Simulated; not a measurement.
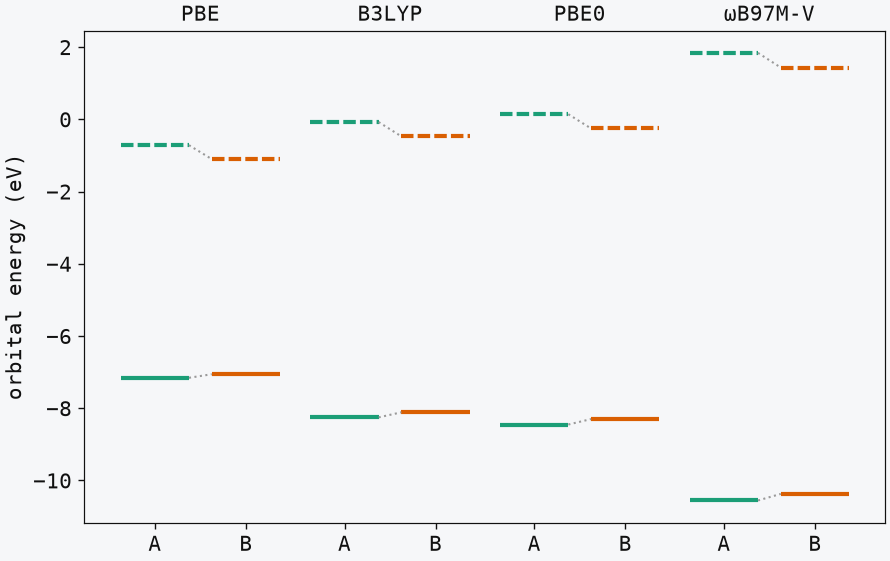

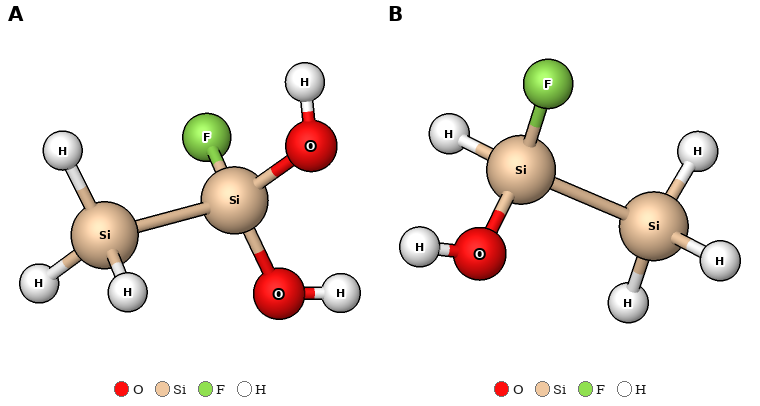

One change: A, Si₂H₅O₂F (SMILES O[Si](O)(F)[SiH3]), becomes B, Si₂H₅OF (SMILES O[Si@@H](F)[SiH3]). OH on Si is replaced by H. HOMO (solid) and LUMO (dashed) computed in def2-TZVPP at PBE0-D4/def2-TZVP geometries, both minima by their frequencies, gas phase. Empty levels above zero depend strongly on the basis.

What does the change do to HOMO and LUMO?

Answer. PBE: the HOMO rises by 0.10 eV, the LUMO falls by 0.39 eV, and the separation goes from 6.44 to 5.96 eV. B3LYP: the HOMO rises by 0.14 eV, the LUMO falls by 0.40 eV, and the separation goes from 8.18 to 7.64 eV. PBE0: the HOMO rises by 0.15 eV, the LUMO falls by 0.40 eV, and the separation goes from 8.59 to 8.05 eV. ωB97M-V: the HOMO rises by 0.18 eV, the LUMO falls by 0.41 eV, and the separation goes from 12.39 to 11.81 eV.

Do the functionals agree on the effect?

Answer. They agree on the direction for both levels; the HOMO shift lies between 0.10 and 0.18 eV and the LUMO shift between −0.41 and −0.39 eV, while the separations themselves differ by up to 6.0 eV between functionals.
